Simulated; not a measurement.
# STM images of Pb(310)

Constant-current images of Pb(310), simulated with LDA, 12 × 8 k-points in the plane, at a sample bias of −0.4 V and +0.4 V. Heights count from the topmost atom.

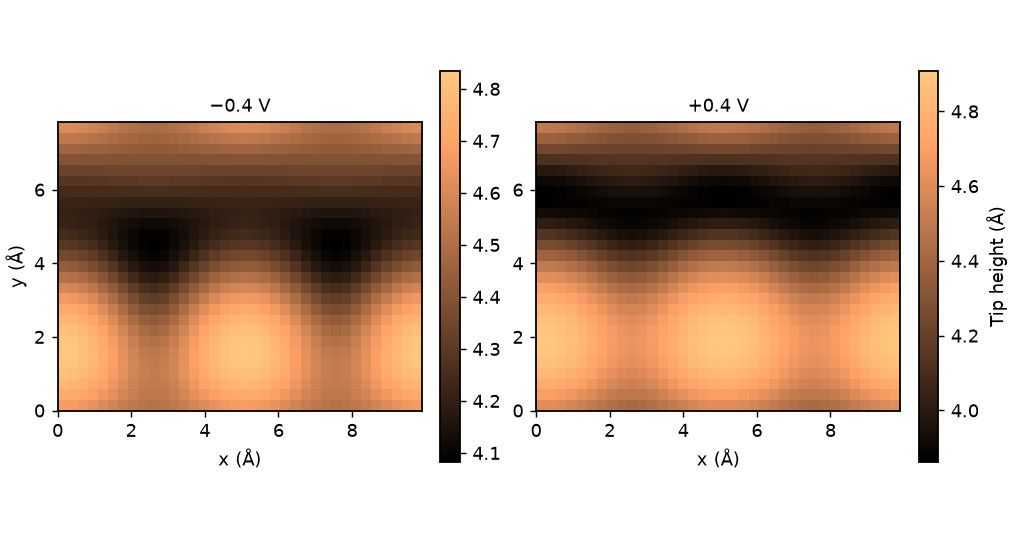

At −0.4 V, where electrons tunnel out of filled states of the sample, the tip stands highest over a Pb atom of the outermost layer, and its height varies by 0.75 Å. At +0.4 V, where electrons tunnel into empty states of the sample, the tip stands highest over a Pb atom of the outermost layer, and its height varies by 1.05 Å. Both polarities show the maximum at the same kind of site. The images rest on the density of states at the tip's centre (Tersoff–Hamann), without a real tip's shape or forces.

The run (SCF and DOS, LDA, Pb, 12 atoms, k-mesh 12×8×1, cutoff 420 eV) took 1.9 min on 4 threads of Intel Xeon Platinum 8488C (Sapphire Rapids), shared host.
